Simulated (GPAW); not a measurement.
# Collinear magnetic orders of Ni5 on Cu4 001 with GPAW, part 2 of 2

Does Ni5 on Cu4 001 prefer parallel or opposed moments, or none?

GPAW 26.7.0; PBE; plane waves with GPAW's PAW setups, scalar-relativistic.

So far. Step 2 (Start 1: ferro +++++): After 56 cycles the largest moment stands at 0.773 μB.

## Step 3: Start 2: ferri ++++-

Reversing part of the moments tests the sign of the couplings between them.

order2.py

```python
import json
import numpy as np
from ase import Atoms
from ase.parallel import paropen, parprint
from gpaw import GPAW

atoms = Atoms(['Cu', 'Cu', 'Cu', 'Cu', 'Ni', 'Ni', 'Ni', 'Ni', 'Ni'],
    cell=[[2.556191, 0.0, 0.0],
         [0.0, 2.556191, 0.0],
         [0.0, 0.0, 25.827433]],
    scaled_positions=[[0.0, 0.0, 0.232311],
         [0.5, 0.5, 0.302233],
         [0.0, 0.0, 0.372155],
         [0.5, 0.5, 0.442077],
         [0.0, 0.0, 0.509333],
         [0.5, 0.5, 0.573922],
         [0.0, 0.0, 0.638511],
         [0.5, 0.5, 0.7031],
         [0.0, 0.0, 0.767689]],
    pbc=True,
    magmoms=[0.0, 0.0, 0.0, 0.0, 0.8, 0.8, 0.8, 0.8, -0.8])
atoms.calc = GPAW(mode={'name': 'pw', 'ecut': 450},
    xc='PBE',
    kpts={'size': (18, 18, 1), 'gamma': True},
    occupations={'name': 'fermi-dirac', 'width': 0.05},
    convergence={'density': 1e-05, 'energy': 1e-05},
    maxiter=200,
    mixer={'name': 'pulay', 'beta': 0.03, 'nmaxold': 8, 'weight': 100},
    symmetry={'tolerance': 1e-4},
    txt='order2.txt')
e = atoms.get_potential_energy(force_consistent=True)
res = {'free_energy': e, 'energy_sigma0': atoms.get_potential_energy(), 'fermi_energy': atoms.calc.get_fermi_level()}
res['moments'] = atoms.get_magnetic_moments().tolist()
res['total'] = atoms.get_magnetic_moment()
parprint('site moments (muB):', np.round(res['moments'], 3))
parprint(f"total moment: {res['total']:.3f} muB")
parprint(f'free energy: {e:.6f} eV')
atoms.calc.write('order2.gpw')
with paropen('results.json', 'w') as f:
    json.dump(res, f)
```

The run is started by

```console
> OMP_NUM_THREADS=1 mpirun -n 4 gpaw python order2.py > order2.log
```

Numbers of over 12 decimals in the logs are rounded to 6 here.

The log of the run:

```text
site moments (muB): [-0.    -0.    -0.004 -0.003  0.465  0.669  0.686  0.268 -0.393]
total moment: 1.580 muB
free energy: -49.175619 eV

--- order2.txt ---
Input parameters:
  mode=PW(ecut=450),
  convergence={'density': 1e-05, 'energy': 1e-05},
  kpts=MonkhorstPack(size=(18, 18, 1), gamma=True),
  maxiter=200,
  mixer=Pulay(name='pulay', nmaxold=8, beta=0.03, weight=100, sigma=0.015, g_ss=None),
  occupations=Occupations(name='fermi-dirac', width=0.05),
  symmetry=Symmetry(tolerance=0.0001),
  xc=XC(name='PBE')

Diagonalizing LCAO Hamiltonian
Converting LCAO to pw mode
   .-----.
  /|     |
 * |     |
 | |     |
 | |     |
 | |     |
 | |     |
 | |     |
 | |     |
 Ni|     |
 | |     |
 | | Ni  |
 | |     |
 | |     |
 Ni|     |
 | | Ni  |
 | |     |
 | |     |
 Ni|     |
 | | Cu  |
 | |     |
 | |     |
 Cu|     |
 | | Cu  |
 | |     |
 | |     |
 | |     |
 Cu|     |
 | |     |
 | |     |
 | |     |
 | |     |
 | .-----.
 |/     /
 *-----*

Atoms  # Å, Bohr magnetons
|   | symbol |        x |        y |         z |    initial magnetic moments |
|---|--------|----------|----------|-----------|-----------------------------|
| 0 |     Cu | 0.000000 | 0.000000 |  5.999997 | ( 0.0000,  0.0000,  0.0000) |
| 1 |     Cu | 1.278096 | 1.278096 |  7.805903 | ( 0.0000,  0.0000,  0.0000) |
| 2 |     Cu | 0.000000 | 0.000000 |  9.611808 | ( 0.0000,  0.0000,  0.0000) |
| 3 |     Cu | 1.278096 | 1.278096 | 11.417714 | ( 0.0000,  0.0000,  0.0000) |
| 4 |     Ni | 0.000000 | 0.000000 | 13.154764 | ( 0.0000,  0.0000,  0.8000) |
| 5 |     Ni | 1.278096 | 1.278096 | 14.822932 | ( 0.0000,  0.0000,  0.8000) |
| 6 |     Ni | 0.000000 | 0.000000 | 16.491100 | ( 0.0000,  0.0000,  0.8000) |
| 7 |     Ni | 1.278096 | 1.278096 | 18.159268 | ( 0.0000,  0.0000,  0.8000) |
| 8 |     Ni | 0.000000 | 0.000000 | 19.827436 | ( 0.0000,  0.0000, -0.8000) |

Unit cell  # Å
| periodic |        x |        y |         z |   lengths |    angles |
|----------|----------|----------|-----------|-----------|-----------|
|      yes | 2.556191 | 0.000000 |  0.000000 |  2.556191 | 90.000000 |
|      yes | 0.000000 | 2.556191 |  0.000000 |  2.556191 | 90.000000 |
|      yes | 0.000000 | 0.000000 | 25.827433 | 25.827433 | 90.000000 |

Number of symmetries: 8

BZ-sampling:
  Number of BZ points: 324
  Number of IBZ points: 55

  Monkhorst-Pack size: [18, 18, 1]
  Monkhorst-Pack shift: [0.027778, 0.027778, 0.0]

Plane wave coefficients: 3708
Cutoff: 450.000000 eV

Spin-components: 2 (collinear spins)
Bands:           80
Projectors:      54
Spin-degeneracy: 1
Datatype:        complex128

Parallelization:
  kpt:    4
  domain: 1
  band:   1

Density:
  Valence electrons: 124.0
  Components: 2
  Grid points: [ 14  14 128]
  Charge: 0.0  # |e|

Potential:
  Grid points: [ 14  14 128]

[... setups left out ...]
Reference energy: -386925.799601  # eV

eigensolver:
  PPCG
  Converge bands: occupied
  niter=2

density mixing:
  Pulay-Mixer
  Linear mixing parameters: 0.03
  Old densities: 8
  Fourier metric: weight=100, sigma=0.015

occupation numbers:
  Fermi-Dirac:
    width: 0.0500  # eV

poisson solver:
  ecut: 3600.000000  # eV

xc functional:
  name: PBE with 2 nearest neighbor stencil

convergence criteria:
- Maximum integral of absolute [dens]ity change: 1e-05 electrons / valence electron
- Maximum [total energy] change in last 3 cyles: 1e-05 eV / valence electron
- Maximum integral of absolute [eigenst]ate change: 4e-08 eV^2 / valence electron
maximum number of iterations: 200

SCF iterations
|iter     |      energy | eigst |  dens |  magmom |
|---------|-------------|-------|-------|---------|
|iter:   1|       0s |  -74.645270 | +0.53 |       |  +2.4022|
|iter:   2|      10s | -224.797158 | +1.37 | -0.73 |  +2.3348|
|iter:   3|      20s |  -59.417850 | +0.67 | -0.46 |  +2.3240|
|iter:   4|      30s |  -50.524575 | +0.61 | -0.90 |  +2.3256|
|iter:   5|      40s |  -50.271851 | -0.69 | -1.25 |  +2.3229|
|iter:   6|      49s |  -49.847147 | -1.67 | -1.28 |  +2.2827|
|iter:   7|      59s |  -49.386059 | -2.18 | -1.32 |  +2.2713|
|iter:   8|      69s |  -49.031960 | -1.87 | -1.44 |  +2.2208|
|iter:   9|      79s |  -48.979520 | -2.41 | -1.60 |  +2.1904|
|iter:  10|      89s |  -49.000570 | -2.79 | -1.69 |  +2.1449|
[... 84 iterations left out ...]
|iter:  95|     821s |  -49.124116c| -8.18c| -4.53 |  +1.5761|
|iter:  96|     826s |  -49.124116c| -8.56c| -4.55 |  +1.5760|
|iter:  97|     836s |  -49.124098c| -7.65c| -4.55 |  +1.5777|
|iter:  98|     844s |  -49.124089c| -7.68c| -4.71 |  +1.5786|
|iter:  99|     849s |  -49.124088c| -8.35c| -4.83 |  +1.5787|
|iter: 100|     854s |  -49.124089c| -8.10c| -4.85 |  +1.5788|
|iter: 101|     858s |  -49.124087c| -8.25c| -4.87 |  +1.5790|
|iter: 102|     863s |  -49.124086c| -8.41c| -4.93 |  +1.5791|
|iter: 103|     868s |  -49.124083c| -7.85c| -5.00 |  +1.5796|
|iter: 104|     873s |  -49.124081c| -8.40c| -5.15c|  +1.5797|

Converged in 104 steps
Energy contributions relative to reference atoms: (reference = -386925.799601)

Energy contributions:
  Kinetic:         -19.506493
  Coulomb:          17.250294
  Zero:              1.073815
  External:          0.000000
  Xc:              -47.890159
  Entropy:          -0.103075
  Spinorbit:         0.000000
  ----------------------------
  Free energy:     -49.175619
  Extrapolated:    -49.124081

dipole moment: (-26.729770, -26.729770, -0.044473)  # |e|*Ang

Total magnetic moment: (0.000000, 0.000000, 1.579676)

Local magnetic moments
|        x |        y |         z |
|----------|----------|-----------|
| 0.000000 | 0.000000 | -0.000085 |  # Cu   0
| 0.000000 | 0.000000 | -0.000124 |  # Cu   1
| 0.000000 | 0.000000 | -0.004357 |  # Cu   2
| 0.000000 | 0.000000 | -0.002753 |  # Cu   3
| 0.000000 | 0.000000 |  0.465214 |  # Ni   4
| 0.000000 | 0.000000 |  0.668583 |  # Ni   5
| 0.000000 | 0.000000 |  0.685864 |  # Ni   6
| 0.000000 | 0.000000 |  0.267552 |  # Ni   7
| 0.000000 | 0.000000 | -0.393336 |  # Ni   8

Fermi level: 3.125
Eigenvalues  # (at kpt = [-0.000, -0.000, 0.000])
| band index |      eig [eV] | occ [0-1] |      eig [eV] | occ [0-1] |
|------------|---------------|-----------|---------------|-----------|
|          0 |       -60.997 |     1.000 |       -60.266 |     1.000 |
|        ... |               |           |               |           |
|         56 |         1.992 |     1.000 |         2.326 |     1.000 |
|         57 |         2.103 |     1.000 |         2.434 |     1.000 |
|         58 |         2.304 |     1.000 |         2.465 |     1.000 |
|         59 |         2.373 |     1.000 |         2.568 |     1.000 |
|         60 |         2.474 |     1.000 |         2.742 |     1.000 |
|         61 |         2.521 |     1.000 |         2.891 |     0.991 |
|         62 |         2.521 |     1.000 |         2.891 |     0.991 |
|         63 |         2.613 |     1.000 |         2.991 |     0.936 |
|         64 |         3.132 |     0.466 |         3.167 |     0.304 |
|         65 |         3.132 |     0.466 |         3.381 |     0.006 |
|         66 |         3.170 |     0.290 |         3.381 |     0.006 |
|         67 |         3.421 |     0.003 |         3.470 |     0.001 |
|         68 |         4.352 |     0.000 |         4.387 |     0.000 |
|         69 |         5.716 |     0.000 |         5.698 |     0.000 |
|         70 |         7.572 |     0.000 |         7.581 |     0.000 |
|         71 |         8.411 |     0.000 |         8.428 |     0.000 |
|        ... |               |           |               |           |
|         79 |        17.247 |     0.000 |        17.257 |     0.000 |

No gap
No difference between direct/indirect transitions
```

Run time: 15 min. Hardware: 4 MPI ranks of Intel Xeon at 2.60GHz (Ice Lake), shared host; peak memory 1.5 GiB; 60 min of CPU time.

Spin moment in the augmentation sphere by atom:

```csv
atom,spin moment in the augmentation sphere (μB)
Cu1,0.000
Cu2,0.000
Cu3,-0.004
Cu4,-0.003
Ni5,0.465
Ni6,0.669
Ni7,0.686
Ni8,0.268
Ni9,-0.393
```

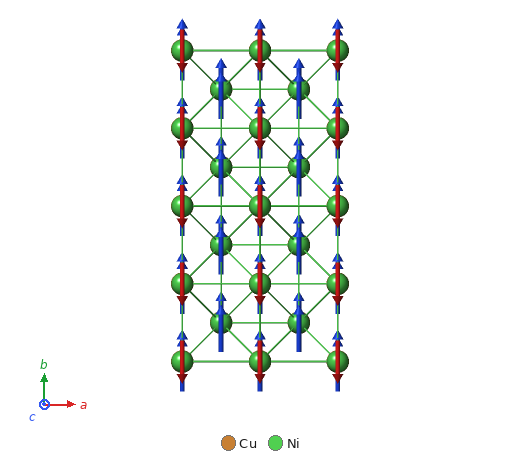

Spin moment in the augmentation sphere as arrows, the longest 0.686 μB. Up and down stand for the sign. Arrows give size and sign along the axis of quantisation, drawn up and down the page. Each arrow also spans its atom, so small moments look longer than they are. The two directions have two colours. 2×4×1 cells are drawn. Some periodic images of atoms are drawn too.

Numbers from this step:

- magnetization: 1.580 μB
- final state: ferrimagnetic

It lies 24.5 meV a seeded atom over the first start, and its largest moment is 0.686 μB against 0.773 μB.

## Step 4: Ranking

These are free energies at a smearing of 0.05 eV, so its entropy term is in the differences. They are divided by the number of seeded atoms, so that cells of unlike size compare.

Orders:

```csv
start,final state,typed order kept,energy over the lowest (meV a seeded atom),largest site moment (μB),net moment (μB a primitive cell),mesh matched,CPU time (s)
ferro +++++,ferromagnetic,yes,0,0.7731,3.059,yes,2027
ferri ++++-,ferrimagnetic,yes,24.51,0.6859,1.58,yes,3577
```

## Step 5: What came out

```yaml
lowest_state_found: ferromagnetic (typed ferro +++++)
largest_site_moment: 0.773 μB
next_state: ferrimagnetic, 24.5 meV a seeded atom higher
```

What this shows: The lowest state found is ferromagnetic, reached from the start ferro +++++, with moments up to 0.773 μB. The next state costs 25 meV a seeded atom. Only 2 starts are shown; other collinear patterns, canted and longer-period orders are not.

[Logs and program files are shortened in this print: banners, set-up blocks, solver, clock and traceback lines can be left out without a mark of their own.]

[Logs are printed without paths, hosts, clocks, repeated set-up lines and the standing remarks that a program may print on its own settings, such as how far it seeks lower states.]

[Hosts, paths, dates, database ids (printed as entryN), source tags and the programs' standing remarks are cut or masked in the printed files.]

[Where a cell is said to come from a database of computed structures, the database is the Materials Project.]
